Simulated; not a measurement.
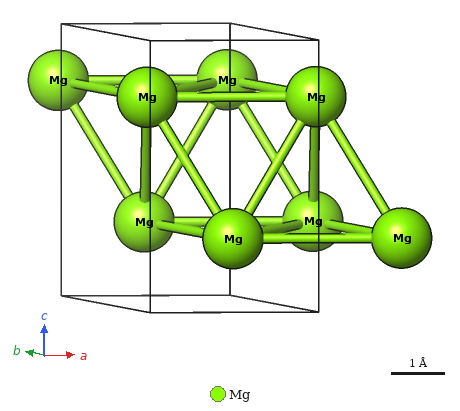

Starting structure of crystalline Mg (built on the hcp type) (coarse preliminary run). Style: ball-and-stick. Shown: the cell of the calculation, repeated 2 × 2 × 1 with one cell outlined, from a free direction.

These are results of DFT PBE, scalar-relativistic, plane waves, PAW, not measurements.

Input
```yaml
crystal:
  lattice:
    - [3.21, 0.0, 0.0]
    - [-1.605, 2.7799415461, 0.0]
    - [0.0, 0.0, 5.21304]
  atoms:
    - { symbol: Mg, position: [0.3333333333, 0.6666666667, 0.75] }
    - { symbol: Mg, position: [0.6666666667, 0.3333333333, 0.25] }
basis:
  ecutwfc: 600
  ecutrho_ratio: 5
kpoints:
  mp_grid: { grid: [8, 8, 4] }
hamiltonian:
  xc: pbe
scf:
  occupations: { method: gaussian, width: 0.05 }
output:
  forces: true
  stress: true
  eigenvalues: true
relax:
  f_tol: 0.03
  max_steps: 60
  cell: { stress_tol: 0.3 }
```

Predict the outcome.

Answer. No atom moves by more than 0.005 Å relative to the cell. Cell: a = b 3.210 → 3.185 Å (−0.8 %), c 5.213 → 5.231 Å (+0.3 %). Volume −1.2 %. Some distances before and after: Mg1–Mg1 3.210 → 3.185 Å. The space group stays P6_3/mmc (No. 194). After 1 accepted move (2 points after the start) the energy has fallen by 2.1 meV per cell of the calculation. All forces vanish by symmetry, so only the cell relaxes. The pressure goes from −0.53 to −0.10 GPa. The SCF was repeated once at an unchanged geometry on a basis and grid sized afresh for the cell, which shifted the energy by less than 0.05 meV per cell of the calculation at most.

The structure at the end:

```
Mg
1.0
     3.18520    0.00000    0.00000
    -1.59260    2.75847    0.00000
     0.00000    0.00000    5.23092
Mg
2
Direct
  0.33333 0.66667 0.75000
  0.66667 0.33333 0.25000
```

A run of the PBE cell relaxation behind this (2 atoms in its input) needed 2.6 s on 2 threads (processor not recorded). The program was a development build.
